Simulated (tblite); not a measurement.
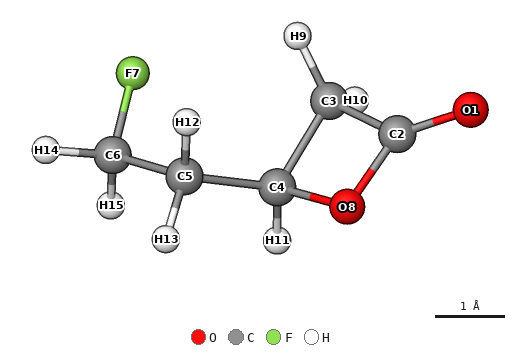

C5H7FO2, before the relaxation. The picture is a ball-and-stick view, seen from a free direction.

Method: tblite, GFN2-xTB geometry optimisation, gas phase.

```xyz
15

O     3.4931    0.0915    0.4976
C     2.3074    0.0301    0.2022
C     1.1210    0.9743    0.1231
C     0.3779   -0.2788   -0.3586
C    -0.7456   -0.8352    0.5258
C    -2.0057   -0.0073    0.3206
F    -1.7642    1.2632    0.7529
O     1.6027   -1.0624   -0.1558
H     0.8157    1.3912    1.0840
H     1.2199    1.7624   -0.6251
H     0.1136   -0.2686   -1.4176
H    -0.4555   -0.8224    1.5761
H    -0.9575   -1.8721    0.2532
H    -2.8272   -0.4131    0.9048
H    -2.2999    0.0552   -0.7265
```

**What does the optimiser find from here?**

Over 39 geometry steps the energy falls by 9.86 kJ/mol. O1 moves most after the best rigid fit: 0.072 Å. Largest moves by element: O 0.072 Å, F 0.069 Å, H 0.056 Å, C 0.028 Å. Some distances before and after: O1–C2 1.223 → 1.186 Å, C4–O8 1.468 → 1.446 Å, C4–C5 1.534 → 1.522 Å, C2–O8 1.348 → 1.360 Å. Bond angles that change, for instance: C4–C5–C6 109.4° → 111.8°, C5–C4–O8 109.7° → 112.0°.

Step by step:

```
step  E − E(0), kJ/mol
   0              0.00
   1              0.80
   2             -7.76
   3             -8.35
   4             -9.05
   5             -9.21
   6             -9.41
   7             -9.49
   8             -9.56
   9             -9.61
  10             -9.64
  12             -9.69
  13             -9.70
  15             -9.73
  16             -9.74
  18             -9.76
  19             -9.77
  21             -9.78
  22             -9.78
  24             -9.80
  25             -9.80
  27             -9.81
  28             -9.81
  30             -9.82
  31             -9.83
  33             -9.84
  34             -9.84
  36             -9.85
  37             -9.85
  39             -9.86
```

The structure at the end:

```xyz
15

O     3.4471    0.0850    0.5525
C     2.3089    0.0153    0.2253
C     1.1342    0.9650    0.1091
C     0.3957   -0.2954   -0.3686
C    -0.7311   -0.8186    0.5105
C    -2.0074   -0.0075    0.3364
F    -1.8243    1.2788    0.7822
O     1.6082   -1.0664   -0.2092
H     0.7872    1.3870    1.0483
H     1.2580    1.7590   -0.6217
H     0.0970   -0.2859   -1.4212
H    -0.4178   -0.7860    1.5561
H    -0.9338   -1.8571    0.2451
H    -2.8252   -0.4297    0.9279
H    -2.3009    0.0645   -0.7161
```

The end point in the same view:

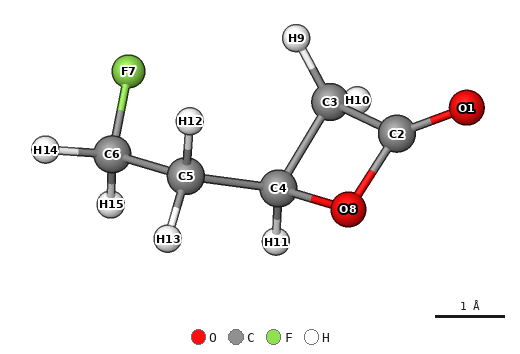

Cost: the GFN2-xTB geometry optimisation behind this (15 atoms in its input) took 0.32 s of wall time on one thread of Arm Neoverse N1, with a peak memory of 0.18 GiB. The host was shared with other jobs.
